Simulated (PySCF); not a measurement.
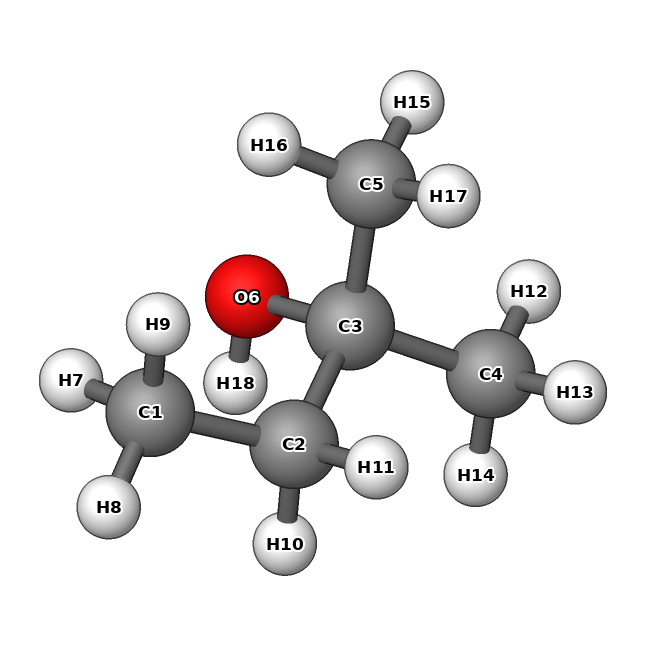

The thickness of each stick grows with its Mayer bond order. The geometry was computed by an optimisation with PBE0-D3(BJ)/def2-SVP. No frequency run is at hand to confirm it as a minimum. Method: PBE0/pcSseg-1 (PySCF 2.14.0).

List the Mayer bond orders of C1–C2, C2–C3, C3–C4, C3–C5, C3–O6 (bonds between heavy atoms, one of each equivalent set).

```json
{"bond": "C1–C2", "Mayer order": "1.06", "length (Å)": "1.519"}
{"bond": "C2–C3", "Mayer order": "0.98", "length (Å)": "1.538"}
{"bond": "C3–C4", "Mayer order": "1.03", "length (Å)": "1.527"}
{"bond": "C3–C5", "Mayer order": "1.00", "length (Å)": "1.522"}
{"bond": "C3–O6", "Mayer order": "0.92", "length (Å)": "1.421"}
```

Run time: the PBE0/pcSseg-1 NMR shielding run behind this (18 atoms in its input) took 35 s (wall time) on one thread of Arm Neoverse N1, with a peak memory of 0.76 GiB. The host was shared, so the time is rough.
